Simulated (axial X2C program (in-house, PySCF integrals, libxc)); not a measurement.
# Run report: GeFe, relativistic diatomic calculation

GeFe, single determinant with Ω = 1. Computed at this level: HF, two-component X2C with atomic mean-field Coulomb and Gaunt terms, Ge dyall-cv3z, Fe dyall-cv3z (cores contracted) (axial X2C program (in-house, PySCF integrals, libxc)).

**Input file**
```
{"zs": [32, 26], "q": 0, "bas": ["dyall-cv3z", "dyall-cv3z"], "levels": ["PBE0", "HF", "PW91"], "cc": true, "r0": 2.37, "thr": -1.0, "nmax": 90, "npts": 10, "nst": 2, "ntry": 6}
```

The line is the task of a batch: nuclear charges, charge, bases, the levels to run, a first guess of the distance and further settings. This report covers HF with spin-orbit coupling. The log is that of the reference distance 2.272 Å.

Hardware: 1 thread of Intel Xeon (Sapphire Rapids), 10 GiB of memory available, shared host.

Launched within a batch (the task file carries these settings):
```bash
python <driver script> task.json out
```

**The program's output**
```
two-component X2C + atomic mean field  HF
basis functions 216  fitting functions 1213  grid points 5802
iter        total energy     max residual
   1      -3367.406714374     3.03e-01
   2      -3367.477673959     3.44e-02
   3      -3367.493973247     1.80e-02
   4      -3367.498969032     9.24e-03
   5      -3367.503302577     5.49e-03
   6      -3367.504641413     3.82e-03
   7      -3367.505240808     2.90e-03
   8      -3367.505930652     9.52e-04
   9      -3367.506038685     4.01e-04
  10      -3367.506054974     1.95e-04
  11      -3367.506057316     8.60e-05
  12      -3367.506057791     3.06e-05
  13      -3367.506057911     2.15e-05
  14      -3367.506057973     1.60e-05
  15      -3367.506057998     1.30e-05
  16      -3367.506058023     9.96e-06
  17      -3367.506058038     7.19e-06
  18      -3367.506058051     4.20e-06
  19      -3367.506058053     4.43e-06
  20      -3367.506058053     3.80e-06
  21      -3367.506058053     2.63e-06
converged
one-electron -5063.80175637  Coulomb 1637.21388995  exact exchange -133.63359665  xc functional 0.00000000  nuclear repulsion 193.78320400  atomic mean-field constant -1.06779898
correlated 12  virtual 288  natural virtual 90  E(MP2) -0.257672975  MP2 remainder -0.022549977
iter   CCSD correlation   residual
   1     -0.245228663   1.34e-01
   2     -0.254147460   7.50e-02
   3     -0.258706548   5.03e-02
   4     -0.261929537   3.25e-02
   5     -0.263364041   1.55e-02
   6     -0.263661750   7.87e-03
   7     -0.263819395   4.13e-03
   8     -0.263855233   2.39e-03
   9     -0.263867320   1.32e-03
  10     -0.263892803   7.41e-04
  11     -0.263893280   3.74e-04
  12     -0.263899794   1.71e-04
  13     -0.263898222   8.81e-05
  14     -0.263899467   4.96e-05
  15     -0.263900230   2.65e-05
  16     -0.263901080   1.52e-05
  17     -0.263901350   6.86e-06
  18     -0.263901415   3.41e-06
  19     -0.263901393   1.86e-06
  20     -0.263901392   1.10e-06
(T) -0.011950659275466553  T1 0.0847  D1 0.1691  max T2 0.084
```

**The points of the curve**

```csv
R (Å),E (hartree),"dipole (D; origin at the first atom, positive when the second is positive)",highest filled (eV),lowest empty (eV)
2.136,−3367.489345,1.72,−7.75,0.27
2.204,−3367.499038,1.92,−7.84,0.29
2.272,−3367.506058,2.13,−7.82,0.30
2.352,−3367.511581,2.38,−7.67,0.30
2.431,−3367.514892,2.64,−7.53,0.27
```

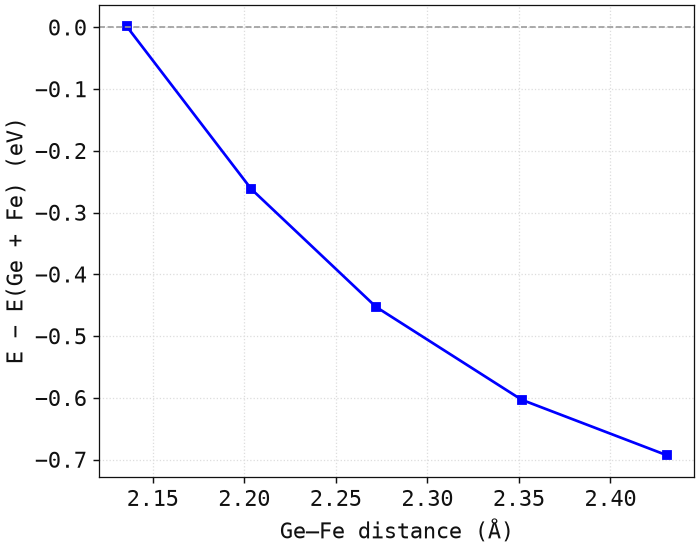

Figure 1. Energy at 5 bond lengths, for one set of occupations held fixed; the line joins the points. The lowest point is at 2.43 Å, the end of the range, so no minimum is bracketed. The lowest point lies 0.69 eV below Ge + Fe.

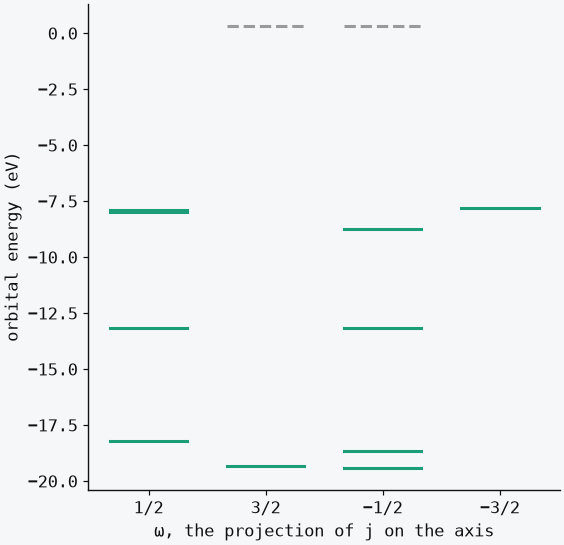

Figure 2. Orbital energies near the frontier at 2.27 Å, filled (solid) and empty (dashed). The highest filled spinor (−3/2; 77 % Ge p, 12 % Fe p) lies at −7.82 eV, the lowest empty one (−1/2; 79 % Fe p, 20 % Ge p) at 0.30 eV.

**Results in brief**

| quantity | value |
| --- | --- |
| outcome | converged |
| wall time | 4.7 s |

**Notes**

Hartree–Fock lacks correlation, so it usually binds too weakly. Limits: 5 of the 10 points asked for were kept.
